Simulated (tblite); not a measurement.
Geometry relaxation, with input and output: C6H3N (part 1 of 2)

- system: C6H3N, SMILES C#CC=C=CC#N
- method: GFN2-xTB geometry optimisation, gas phase (tblite 0.8.0)

It belongs to a series of runs on one base structure; here: constitutional isomer.

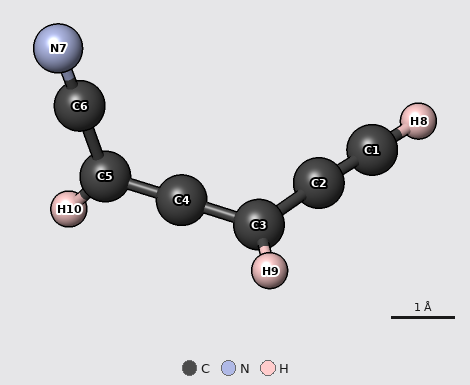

The input geometry (ball-and-stick view, seen at a tilt; atoms are numbered from 1 in the order of the input). Bond lengths as drawn: C–C 1.22 to 1.44 Å, C–H 1.05 Å and C–N 1.17 Å.

### Input file
```
{"job": {"kind": "relax", "xc": "GFN2-xTB", "basis": "xTB"}, "charge": 0, "multiplicity": 1}
C      2.683900     0.442100    -0.698800
C      1.762300     0.119700     0.035600
C      0.728100    -0.274300     0.938900
C     -0.448700    -0.447900     0.377100
C     -1.610600    -0.622700    -0.168100
C     -2.423700     0.556900    -0.279200
N     -3.093400     1.511800    -0.371800
H      3.477800     0.726800    -1.330900
H      0.796300    -0.419500     1.977900
H     -1.862900    -1.588200    -0.503100
```

The first line tells a small driver script what to run in tblite; the rest is the geometry in Å.

Run as:
```bash
OMP_NUM_THREADS=1 python <driver script> task.json out
```

### Log
```
step      E/eV     max force
  0    -465.30633    2.989
  1    -465.16334    7.990
  2    -465.44240    1.477
  3    -465.45118    2.013
  4    -465.48973    0.787
  5    -465.50368    1.582
  6    -465.52868    0.671
  7    -465.54401    0.318
  8    -465.54795    0.186
  9    -465.55202    0.243
 10    -465.55516    0.231
 11    -465.55731    0.150
 12    -465.55953    0.159
 13    -465.56214    0.174
 14    -465.56407    0.149
 15    -465.56474    0.069
 16    -465.56495    0.048
 17    -465.56521    0.090
 18    -465.56570    0.153
 19    -465.56649    0.184
 20    -465.56741    0.141
 21    -465.56826    0.122
 22    -465.56909    0.108
 23    -465.57000    0.174
 24    -465.57096    0.167
 25    -465.57169    0.094
 26    -465.57216    0.055
 27    -465.57258    0.105
 28    -465.57312    0.154
 29    -465.57375    0.150
 30    -465.57423    0.081
 31    -465.57451    0.045
 32    -465.57470    0.053
 33    -465.57491    0.076
 34    -465.57512    0.068
 35    -465.57530    0.042
 36    -465.57544    0.040
 37    -465.57560    0.056
 38    -465.57583    0.076
 39    -465.57608    0.066
 40    -465.57626    0.042
 41    -465.57638    0.038
 42    -465.57652    0.043
 43    -465.57677    0.074
 44    -465.57713    0.063
 45    -465.57746    0.071
 46    -465.57760    0.033
 47    -465.57767    0.023
 48    -465.57771    0.034
 49    -465.57777    0.028
 50    -465.57780    0.017
 51    -465.57782    0.011
 52    -465.57783    0.016
 53    -465.57785    0.020
 54    -465.57787    0.016
 55    -465.57788    0.009
```

### Trajectory as extended XYZ (Å, eV, eV/Å), 46 of the 56 frames kept, from step=0 to step=55
```
10
Properties=species:S:1:pos:R:3:forces:R:3 step=0 energy=-465.30633
C     2.6839    0.4421   -0.6988   -1.5510  -0.5570   1.2980
C     1.7623    0.1197    0.0356    1.7660   0.3780  -0.4450
C     0.7281   -0.2743    0.9389   -0.8800   0.2350  -2.1150
C    -0.4487   -0.4479    0.3771    1.1650   0.0750   0.7920
C    -1.6106   -0.6227   -0.1681   -0.3140   1.6170   0.1430
C    -2.4237    0.5569   -0.2792   -1.6020   1.2950  -0.3740
N    -3.0934    1.5118   -0.3718    1.7590  -2.4030   0.2600
H     3.4778    0.7268   -1.3309   -0.2220  -0.0480   0.0760
H     0.7963   -0.4195    1.9779    0.6720   0.0350   0.8920
H    -1.8629   -1.5882   -0.5031   -0.7920  -0.6260  -0.5270
10
Properties=species:S:1:pos:R:3:forces:R:3 step=1 energy=-465.16334
C     2.6617    0.4341   -0.6803    3.6750   1.2950  -2.9240
C     1.7875    0.1251    0.0292   -3.0650  -1.2980   3.2280
C     0.7155   -0.2709    0.9086    1.8200   0.4210   0.4900
C    -0.4321   -0.4469    0.3884   -2.5060  -0.2940  -1.0680
C    -1.6151   -0.5996   -0.1660    0.4990   0.5900   0.2870
C    -2.4466    0.5754   -0.2846    4.2080  -6.7750   0.4900
N    -3.0683    1.4775   -0.3681   -3.8930   5.6770  -0.5250
H     3.4746    0.7261   -1.3298   -0.8360  -0.2780   0.6100
H     0.8059   -0.4190    1.9907    0.5620   0.2090  -0.4690
H    -1.8742   -1.5972   -0.5106   -0.4650   0.4540  -0.1200
10
Properties=species:S:1:pos:R:3:forces:R:3 step=2 energy=-465.44240
C     2.6750    0.4387   -0.6906    0.0240  -0.0050   0.0390
C     1.7783    0.1198    0.0443    0.4990  -0.0120   0.2580
C     0.7216   -0.2678    0.9031    0.6410   0.1000   0.7510
C    -0.4407   -0.4481    0.3859   -0.8900  -0.0740  -0.3340
C    -1.6137   -0.5903   -0.1640    0.1930  -0.6460  -0.1050
C    -2.4308    0.5450   -0.2834   -1.0910   0.9730  -0.2140
N    -3.0819    1.4979   -0.3699    0.7610  -1.1330   0.0920
H     3.4694    0.7245   -1.3263   -0.2590  -0.0720   0.1600
H     0.8114   -0.4178    1.9916    0.4970   0.2150  -0.6190
H    -1.8797   -1.5972   -0.5132   -0.3740   0.6560  -0.0280
10
Properties=species:S:1:pos:R:3:forces:R:3 step=4 energy=-465.48973
C     2.6748    0.4382   -0.6886    0.3560   0.1130  -0.2330
C     1.7910    0.1191    0.0524   -0.2190  -0.2250   0.7220
C     0.7287   -0.2660    0.9145   -0.3150   0.0640  -0.5130
C    -0.4483   -0.4479    0.3844    0.3160   0.0500   0.1910
C    -1.6161   -0.6018   -0.1689    0.0890   0.2470   0.0680
C    -2.4407    0.5422   -0.2867   -0.2040  -0.1940  -0.0920
N    -3.0783    1.4920   -0.3696    0.0720  -0.1610   0.0020
H     3.4635    0.7229   -1.3230   -0.0970  -0.0200   0.0370
H     0.8256   -0.4123    1.9782    0.4810   0.1180   0.0470
H    -1.8911   -1.5819   -0.5152   -0.4790   0.0090  -0.2280
10
Properties=species:S:1:pos:R:3:forces:R:3 step=5 energy=-465.50368
C     2.6770    0.4386   -0.6888   -0.4380  -0.1760   0.4330
C     1.7955    0.1160    0.0660    0.5570   0.0980  -0.0990
C     0.7223   -0.2641    0.9047    0.7390   0.1210   0.4920
C    -0.4404   -0.4465    0.3901   -1.4320  -0.2000  -0.6410
C    -1.6177   -0.5980   -0.1698    0.6310   0.0280   0.2790
C    -2.4469    0.5352   -0.2896    0.0440  -0.3490  -0.0230
N    -3.0758    1.4874   -0.3694   -0.2100   0.1950  -0.0440
H     3.4597    0.7220   -1.3213    0.0880   0.0390  -0.0800
H     0.8398   -0.4084    1.9764    0.3730   0.1300  -0.1730
H    -1.9046   -1.5778   -0.5208   -0.3520   0.1130  -0.1440
10
Properties=species:S:1:pos:R:3:forces:R:3 step=6 energy=-465.52868
C     2.6729    0.4365   -0.6828    0.4250   0.1400  -0.2990
C     1.8084    0.1145    0.0776   -0.2490  -0.1420   0.3690
C     0.7235   -0.2609    0.9006    0.4460   0.0290   0.5000
C    -0.4467   -0.4469    0.3895   -0.4140  -0.0690  -0.2220
C    -1.6136   -0.5946   -0.1684    0.0050  -0.3810  -0.0710
C    -2.4531    0.5242   -0.2929   -0.1960   0.2490  -0.0170
N    -3.0753    1.4847   -0.3697   -0.0450  -0.1430  -0.0340
H     3.4567    0.7216   -1.3204   -0.0140  -0.0070   0.0310
H     0.8587   -0.4028    1.9720    0.2510   0.1110  -0.2020
H    -1.9225   -1.5716   -0.5279   -0.2100   0.2130  -0.0550
10
Properties=species:S:1:pos:R:3:forces:R:3 step=7 energy=-465.54401
C     2.6740    0.4361   -0.6806    0.2630   0.0800  -0.1600
C     1.8188    0.1119    0.0917   -0.1890  -0.0670   0.1380
C     0.7278   -0.2586    0.9056   -0.0900  -0.0370  -0.0170
C    -0.4505   -0.4471    0.3893    0.1470  -0.0350   0.0160
C    -1.6153   -0.6008   -0.1715   -0.0270  -0.0200   0.0120
C    -2.4613    0.5173   -0.2961   -0.0100   0.1500   0.0250
N    -3.0764    1.4811   -0.3706   -0.1400  -0.0450  -0.0490
H     3.4538    0.7211   -1.3192    0.0640   0.0130  -0.0120
H     0.8797   -0.3959    1.9634    0.1730   0.0440   0.1610
H    -1.9416   -1.5605   -0.5346   -0.1900  -0.0850  -0.1140
10
Properties=species:S:1:pos:R:3:forces:R:3 step=9 energy=-465.55202
C     2.6787    0.4364   -0.6786   -0.0630  -0.0420   0.1260
C     1.8256    0.1098    0.1013    0.0640   0.0650  -0.2250
C     0.7278   -0.2585    0.9081    0.0060  -0.0390   0.0280
C    -0.4495   -0.4502    0.3887    0.0450  -0.0930   0.0070
C    -1.6169   -0.6036   -0.1720   -0.0590   0.0250   0.0040
C    -2.4658    0.5170   -0.2968    0.1140   0.0390   0.0490
N    -3.0855    1.4771   -0.3740   -0.1620  -0.0070  -0.0490
H     3.4562    0.7218   -1.3197    0.0770   0.0120  -0.0020
H     0.9039   -0.3885    1.9660    0.0280   0.0250   0.0860
H    -1.9655   -1.5567   -0.5455   -0.0500   0.0160  -0.0250
10
Properties=species:S:1:pos:R:3:forces:R:3 step=10 energy=-465.55516
C     2.6823    0.4366   -0.6773   -0.0880  -0.0500   0.1400
C     1.8259    0.1100    0.0999    0.0570   0.0600  -0.2160
C     0.7284   -0.2599    0.9108    0.0390  -0.0240  -0.0030
C    -0.4482   -0.4543    0.3879   -0.0100  -0.1100   0.0220
C    -1.6187   -0.6047   -0.1718   -0.0050   0.0540   0.0210
C    -2.4644    0.5211   -0.2954    0.0980  -0.0060   0.0370
N    -3.0939    1.4749   -0.3769   -0.1080  -0.0440  -0.0360
H     3.4598    0.7225   -1.3201    0.0410  -0.0010   0.0290
H     0.9133   -0.3852    1.9707   -0.0250   0.0240  -0.0130
H    -1.9756   -1.5562   -0.5504    0.0010   0.0990   0.0190
10
Properties=species:S:1:pos:R:3:forces:R:3 step=11 energy=-465.55731
C     2.6854    0.4366   -0.6758   -0.0320  -0.0260   0.0790
C     1.8242    0.1106    0.0955   -0.0070   0.0210  -0.1180
C     0.7293   -0.2616    0.9124    0.0400  -0.0110  -0.0380
C    -0.4470   -0.4592    0.3877   -0.0270  -0.1030   0.0420
C    -1.6197   -0.6046   -0.1710    0.0480   0.0610   0.0340
C    -2.4616    0.5253   -0.2934    0.0430  -0.0160   0.0190
N    -3.1016    1.4722   -0.3795   -0.0470  -0.0850  -0.0220
H     3.4633    0.7229   -1.3197    0.0080  -0.0110   0.0530
H     0.9177   -0.3830    1.9743   -0.0420   0.0250  -0.0890
H    -1.9811   -1.5547   -0.5530    0.0170   0.1440   0.0400
10
Properties=species:S:1:pos:R:3:forces:R:3 step=12 energy=-465.55953
C     2.6887    0.4365   -0.6737    0.0490   0.0070  -0.0060
C     1.8212    0.1113    0.0893   -0.0820  -0.0280   0.0050
C     0.7306   -0.2635    0.9130    0.0300   0.0020  -0.0640
C    -0.4456   -0.4659    0.3887   -0.0240  -0.0750   0.0600
C    -1.6199   -0.6032   -0.1696    0.0830   0.0520   0.0370
C    -2.4579    0.5295   -0.2911   -0.0240  -0.0080   0.0010
N    -3.1101    1.4680   -0.3825    0.0060  -0.1100  -0.0080
H     3.4668    0.7231   -1.3183   -0.0130  -0.0160   0.0660
H     0.9208   -0.3805    1.9762   -0.0400   0.0220  -0.1370
H    -1.9858   -1.5508   -0.5546    0.0160   0.1520   0.0450
10
Properties=species:S:1:pos:R:3:forces:R:3 step=13 energy=-465.56214
C     2.6929    0.4362   -0.6705    0.1120   0.0340  -0.0800
C     1.8171    0.1118    0.0817   -0.1230  -0.0670   0.1030
C     0.7325   -0.2657    0.9121    0.0120   0.0120  -0.0690
C    -0.4440   -0.4754    0.3914   -0.0130  -0.0260   0.0640
C    -1.6187   -0.6004   -0.1673    0.0890   0.0290   0.0310
C    -2.4538    0.5333   -0.2883   -0.0860   0.0110  -0.0120
N    -3.1204    1.4611   -0.3863    0.0410  -0.1060   0.0030
H     3.4708    0.7231   -1.3152   -0.0150  -0.0140   0.0640
H     0.9243   -0.3768    1.9755   -0.0230   0.0130  -0.1410
H    -1.9917   -1.5426   -0.5558    0.0060   0.1130   0.0360
10
Properties=species:S:1:pos:R:3:forces:R:3 step=15 energy=-465.56474
C     2.6978    0.4356   -0.6663    0.0500   0.0140  -0.0450
C     1.8137    0.1106    0.0761   -0.0170  -0.0390   0.0330
C     0.7348   -0.2672    0.9081   -0.0030   0.0080  -0.0210
C    -0.4428   -0.4863    0.3976   -0.0060   0.0360   0.0240
C    -1.6151   -0.5958   -0.1642    0.0010   0.0020   0.0010
C    -2.4525    0.5340   -0.2859   -0.0430  -0.0100   0.0040
N    -3.1316    1.4508   -0.3906   -0.0220   0.0040  -0.0030
H     3.4749    0.7226   -1.3091    0.0340   0.0050   0.0250
H     0.9302   -0.3716    1.9683    0.0060  -0.0110  -0.0280
H    -2.0006   -1.5280   -0.5565    0.0000  -0.0080   0.0110
10
Properties=species:S:1:pos:R:3:forces:R:3 step=16 energy=-465.56495
C     2.6983    0.4356   -0.6663    0.0100  -0.0020  -0.0100
C     1.8143    0.1098    0.0766    0.0240  -0.0180  -0.0160
C     0.7349   -0.2669    0.9074    0.0000   0.0030  -0.0090
C    -0.4430   -0.4861    0.3986   -0.0110   0.0350   0.0090
C    -1.6148   -0.5955   -0.1641   -0.0190   0.0040  -0.0020
C    -2.4537    0.5332   -0.2859   -0.0250  -0.0090   0.0080
N    -3.1324    1.4501   -0.3908   -0.0340   0.0130  -0.0050
H     3.4757    0.7226   -1.3082    0.0440   0.0080   0.0170
H     0.9312   -0.3713    1.9667    0.0060  -0.0140  -0.0030
H    -2.0017   -1.5268   -0.5565    0.0050  -0.0210   0.0110
10
Properties=species:S:1:pos:R:3:forces:R:3 step=17 energy=-465.56521
C     2.6991    0.4355   -0.6667   -0.0320  -0.0180   0.0290
C     1.8155    0.1086    0.0769    0.0620   0.0060  -0.0650
C     0.7351   -0.2666    0.9063    0.0040  -0.0030   0.0000
C    -0.4437   -0.4849    0.3997   -0.0180   0.0310  -0.0110
C    -1.6148   -0.5950   -0.1640   -0.0360   0.0090   0.0000
C    -2.4558    0.5322   -0.2857   -0.0110  -0.0030   0.0080
N    -3.1338    1.4496   -0.3911   -0.0390   0.0110  -0.0040
H     3.4775    0.7228   -1.3068    0.0500   0.0090   0.0110
H     0.9324   -0.3714    1.9649    0.0060  -0.0160   0.0180
H    -2.0025   -1.5262   -0.5561    0.0120  -0.0260   0.0130
10
Properties=species:S:1:pos:R:3:forces:R:3 step=18 energy=-465.56570
C     2.7010    0.4354   -0.6675   -0.0750  -0.0370   0.0740
C     1.8176    0.1060    0.0761    0.0960   0.0360  -0.1140
C     0.7355   -0.2661    0.9043    0.0080  -0.0130   0.0090
C    -0.4452   -0.4823    0.4017   -0.0220   0.0260  -0.0410
C    -1.6155   -0.5940   -0.1635   -0.0530   0.0150   0.0080
C    -2.4598    0.5311   -0.2851    0.0050   0.0060   0.0040
N    -3.1375    1.4486   -0.3919   -0.0400   0.0020  -0.0010
H     3.4821    0.7234   -1.3038    0.0510   0.0070   0.0060
H     0.9342   -0.3720    1.9621    0.0080  -0.0160   0.0380
H    -2.0034   -1.5256   -0.5549    0.0210  -0.0270   0.0180
10
Properties=species:S:1:pos:R:3:forces:R:3 step=20 energy=-465.56741
C     2.7106    0.4344   -0.6703   -0.0750  -0.0470   0.1060
C     1.8236    0.0968    0.0661    0.0650   0.0720  -0.1030
C     0.7378   -0.2661    0.8960    0.0070  -0.0330   0.0060
C    -0.4509   -0.4722    0.4071    0.0080   0.0230  -0.1120
C    -1.6207   -0.5882   -0.1598   -0.0520   0.0180   0.0370
C    -2.4743    0.5304   -0.2814    0.0130   0.0200  -0.0200
N    -3.1578    1.4430   -0.3957   -0.0240  -0.0270   0.0140
H     3.5050    0.7260   -1.2901    0.0080  -0.0140   0.0100
H     0.9400   -0.3756    1.9534    0.0230  -0.0090   0.0280
H    -2.0045   -1.5240   -0.5480    0.0290  -0.0030   0.0330
10
Properties=species:S:1:pos:R:3:forces:R:3 step=21 energy=-465.56826
C     2.7163    0.4336   -0.6708   -0.0120  -0.0260   0.0670
C     1.8253    0.0932    0.0588   -0.0070   0.0550  -0.0220
C     0.7391   -0.2673    0.8917    0.0040  -0.0300  -0.0080
C    -0.4531   -0.4671    0.4076    0.0320   0.0260  -0.1150
C    -1.6243   -0.5846   -0.1566   -0.0240   0.0100   0.0420
C    -2.4808    0.5314   -0.2795   -0.0030   0.0150  -0.0290
N    -3.1701    1.4393   -0.3977   -0.0120  -0.0300   0.0200
H     3.5174    0.7270   -1.2823   -0.0240  -0.0270   0.0170
H     0.9428   -0.3776    1.9497    0.0270  -0.0040  -0.0080
H    -2.0039   -1.5231   -0.5434    0.0190   0.0110   0.0370
10
Properties=species:S:1:pos:R:3:forces:R:3 step=22 energy=-465.56909
C     2.7215    0.4325   -0.6701    0.0610   0.0010   0.0140
C     1.8259    0.0911    0.0520   -0.0760   0.0240   0.0680
C     0.7403   -0.2690    0.8877    0.0020  -0.0170  -0.0230
C    -0.4540   -0.4626    0.4057    0.0480   0.0270  -0.0930
C    -1.6278   -0.5813   -0.1530    0.0100   0.0010   0.0340
C    -2.4860    0.5326   -0.2784   -0.0210   0.0040  -0.0280
N    -3.1813    1.4355   -0.3991   -0.0070  -0.0210   0.0200
H     3.5277    0.7273   -1.2752   -0.0440  -0.0330   0.0190
H     0.9456   -0.3794    1.9466    0.0240  -0.0030  -0.0460
H    -2.0031   -1.5221   -0.5387    0.0030   0.0170   0.0360
10
Properties=species:S:1:pos:R:3:forces:R:3 step=23 energy=-465.57000
C     2.7272    0.4310   -0.6682    0.1170   0.0230  -0.0290
C     1.8260    0.0899    0.0460   -0.1140  -0.0030   0.1310
C     0.7417   -0.2711    0.8833   -0.0010   0.0040  -0.0340
C    -0.4540   -0.4572    0.4014    0.0500   0.0230  -0.0540
C    -1.6316   -0.5778   -0.1486    0.0400  -0.0050   0.0120
C    -2.4917    0.5336   -0.2778   -0.0320  -0.0100  -0.0150
N    -3.1932    1.4313   -0.4002   -0.0090  -0.0050   0.0160
H     3.5373    0.7268   -1.2677   -0.0500  -0.0340   0.0120
H     0.9495   -0.3813    1.9424    0.0130  -0.0060  -0.0720
H    -2.0024   -1.5206   -0.5332   -0.0150   0.0130   0.0320
10
Properties=species:S:1:pos:R:3:forces:R:3 step=24 energy=-465.57096
C     2.7340    0.4291   -0.6651    0.1290   0.0300  -0.0400
C     1.8266    0.0890    0.0412   -0.0940  -0.0120   0.1370
C     0.7432   -0.2731    0.8776   -0.0060   0.0250  -0.0340
C    -0.4534   -0.4502    0.3955    0.0370   0.0120  -0.0100
C    -1.6354   -0.5740   -0.1437    0.0520  -0.0050  -0.0200
C    -2.4992    0.5336   -0.2777   -0.0290  -0.0180   0.0070
N    -3.2063    1.4267   -0.4009   -0.0150   0.0090   0.0080
H     3.5471    0.7257   -1.2591   -0.0380  -0.0290  -0.0040
H     0.9549   -0.3835    1.9360   -0.0080  -0.0130  -0.0710
H    -2.0025   -1.5186   -0.5264   -0.0280  -0.0010   0.0270
10
Properties=species:S:1:pos:R:3:forces:R:3 step=26 energy=-465.57216
C     2.7449    0.4262   -0.6596    0.0370   0.0000   0.0220
C     1.8301    0.0879    0.0388    0.0360   0.0270   0.0150
C     0.7450   -0.2738    0.8682   -0.0060   0.0360  -0.0080
C    -0.4530   -0.4380    0.3873   -0.0070  -0.0130   0.0150
C    -1.6395   -0.5686   -0.1390    0.0110   0.0050  -0.0540
C    -2.5130    0.5310   -0.2774    0.0020  -0.0030   0.0330
N    -3.2242    1.4208   -0.4010   -0.0230   0.0020   0.0020
H     3.5602    0.7231   -1.2476    0.0130  -0.0120  -0.0380
H     0.9626   -0.3877    1.9233   -0.0390  -0.0240  -0.0050
H    -2.0042   -1.5163   -0.5155   -0.0250  -0.0180   0.0180
10
Properties=species:S:1:pos:R:3:forces:R:3 step=27 energy=-465.57258
C     2.7493    0.4254   -0.6576   -0.0120  -0.0150   0.0530
C     1.8324    0.0882    0.0394    0.0830   0.0470  -0.0430
C     0.7453   -0.2727    0.8649   -0.0030   0.0300   0.0040
C    -0.4533   -0.4340    0.3852   -0.0200  -0.0200   0.0030
C    -1.6401   -0.5670   -0.1393   -0.0130   0.0060  -0.0450
C    -2.5178    0.5299   -0.2765    0.0110   0.0120   0.0280
N    -3.2295    1.4193   -0.4008   -0.0160  -0.0150   0.0060
H     3.5642    0.7219   -1.2453    0.0310  -0.0070  -0.0450
H     0.9636   -0.3899    1.9189   -0.0440  -0.0230   0.0250
H    -2.0051   -1.5165   -0.5115   -0.0170  -0.0150   0.0130
10
Properties=species:S:1:pos:R:3:forces:R:3 step=28 energy=-465.57312
C     2.7555    0.4245   -0.6546   -0.0550  -0.0260   0.0740
C     1.8355    0.0895    0.0399    0.1130   0.0590  -0.0870
C     0.7455   -0.2707    0.8610    0.0030   0.0200   0.0160
C    -0.4537   -0.4298    0.3826   -0.0280  -0.0220  -0.0150
C    -1.6409   -0.5649   -0.1406   -0.0310   0.0050  -0.0210
C    -2.5231    0.5291   -0.2748    0.0130   0.0260   0.0130
N    -3.2364    1.4172   -0.4003   -0.0040  -0.0360   0.0140
H     3.5695    0.7202   -1.2436    0.0440  -0.0040  -0.0440
H     0.9635   -0.3932    1.9140   -0.0450  -0.0180   0.0480
H    -2.0065   -1.5171   -0.5062   -0.0100  -0.0040   0.0040
```

The GFN2-xTB geometry optimisation behind this (10 atoms in its input) took 0.24 s of wall time on one thread of Intel Xeon at 2.7 GHz, with a peak memory of 0.18 GiB. The host was shared, so the time is rough.
